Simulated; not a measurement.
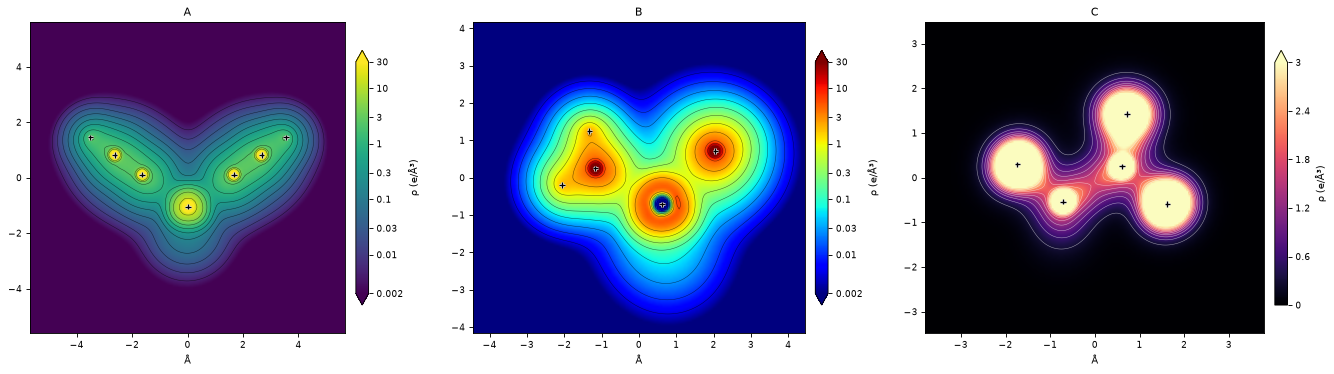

The electron density of 3 systems, each on a plane through atoms (crosses mark nuclei in the plane).

Theory: isolated molecule in a Gaussian basis; Kohn-Sham density functional theory, functional PBE0.

System 1: C$_{2}$F$_{4}$O (SMILES O=C(F)C(F)(F)F), the plane of atoms C1, C2 and F6. Geometry: PBE0-D4/def2-SVP.

```xyz
7

C     0.0889   -0.7944    0.4335
C     0.0160    0.5510   -0.3061
F    -1.1325   -1.1977    0.7407
F    -0.6983    0.4138   -1.4164
F    -0.5691    1.4567    0.4681
F     1.2285    0.9619   -0.6166
O     1.0665   -1.3914    0.6968
```

System 2: ClH$_{6}$HfN$_{3}$, the plane of atoms N4, Hf2 and N5. Geometry: PBE0-D4/def2-SVP; core potentials replace the inner electrons of Hf.

```yaml
atoms:
  - { symbol: Cl, position_ang: [0.6874, 3.0080, -0.0888] }
  - { symbol: Hf, position_ang: [0.1231, 0.6781, -0.0173] }
  - { symbol: N, position_ang: [-1.8544, 0.3572, -0.3245] }
  - { symbol: N, position_ang: [0.5737, -0.1665, 1.7692] }
  - { symbol: N, position_ang: [1.1078, -0.3939, -1.4276] }
  - { symbol: H, position_ang: [-2.5997, 0.8929, 0.1179] }
  - { symbol: H, position_ang: [-2.2764, -0.2923, -0.9832] }
  - { symbol: H, position_ang: [1.4491, -0.0214, 2.2700] }
  - { symbol: H, position_ang: [-0.0374, -0.7320, 2.3527] }
  - { symbol: H, position_ang: [1.2119, -0.1069, -2.3997] }
  - { symbol: H, position_ang: [1.6388, -1.2498, -1.2894] }
```

System 3: C$_{6}$H$_{4}$OTi, the plane of atoms C2, Ti8 and C5. Geometry: PBE0-D4/def2-SVP.

```xyz
12

C    -0.8384    0.9168    2.9212
C    -0.3681    0.6881    1.8118
C    -1.0175    0.6594   -1.4321
C    -1.8816    0.8690   -2.2773
C     0.8783   -1.6673   -0.1488
C     1.1567   -2.8599   -0.2206
O     1.7716    1.2482   -0.3334
Ti    0.3717    0.2804   -0.0203
H    -1.2554    1.1139    3.8945
H     2.5108    1.5566   -0.8646
H    -2.6451    1.0486   -3.0155
H     1.3941   -3.9088   -0.2811
```

Question: Match each panel to its system.

Answer: Panel A is system 3, C$_{6}$H$_{4}$OTi: the plane holds C, Ti and H. C–C (1.23 Å): ρ at the midpoint is about 2.6 e/Å³. Panel B is system 2, ClH$_{6}$HfN$_{3}$: the plane holds Hf, N and H. Hf–N (2.03 Å): ρ is about 0.81 e/Å³ halfway. Panel C is system 1, C$_{2}$F$_{4}$O: the plane holds C, F and O. C–O (1.18 Å): ρ is about 3.6 e/Å³ halfway.

Time and hardware: 3 timed runs behind this (inputs of 7 to 12 atoms) needed 3.6 to 18 s of wall time each, on 2 threads of various Arm Neoverse and Intel Xeon processors. Launch command of the longest: `dft run input.yaml --threads 2 --pin off --max-ram 6090MiB --events-out events.jsonl --progress --plain --runs-dir runs`. The hosts were shared with other jobs. The program was a development build.
